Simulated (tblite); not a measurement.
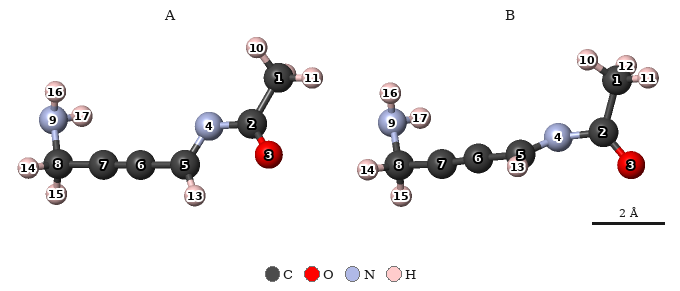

Two geometries of C$_{6}$H$_{8}$N$_{2}$O, drawn at one scale. One is the start of a relaxation, the other its converged end. A ball-and-stick model, seen from a free direction.

All numbers below come from GFN2-xTB geometry optimisation, gas phase (tblite). 

> Which geometry has the lower energy?

Structure B is the relaxed one. O3 moves most after the best rigid fit: 1.16 Å. By element the largest moves are O 1.16 Å, H 1.11 Å, C 0.49 Å, N 0.42 Å. Among the contacts that change: N4–C5 1.288 → 1.260 Å, C5–C6 1.436 → 1.409 Å, C2–O3 1.234 → 1.209 Å, C1–H10 1.098 → 1.087 Å. Bond angles that change, for instance: C2–N4–C5 115.1° → 133.5°, N4–C5–C6 112.1° → 121.5°, C6–C7–C8 179.3° → 173.3°. Groups turn about C2–N4 by about 70°, C1–C2 by about 25°. The energy falls by 0.341 eV in 126 geometry steps.

Time and hardware: the GFN2-xTB geometry optimisation behind this (17 atoms in its input) took 0.81 s of wall time on one thread of Arm Neoverse V1, with a peak memory of 0.17 GiB. The host was shared with other jobs, which can slow a run.
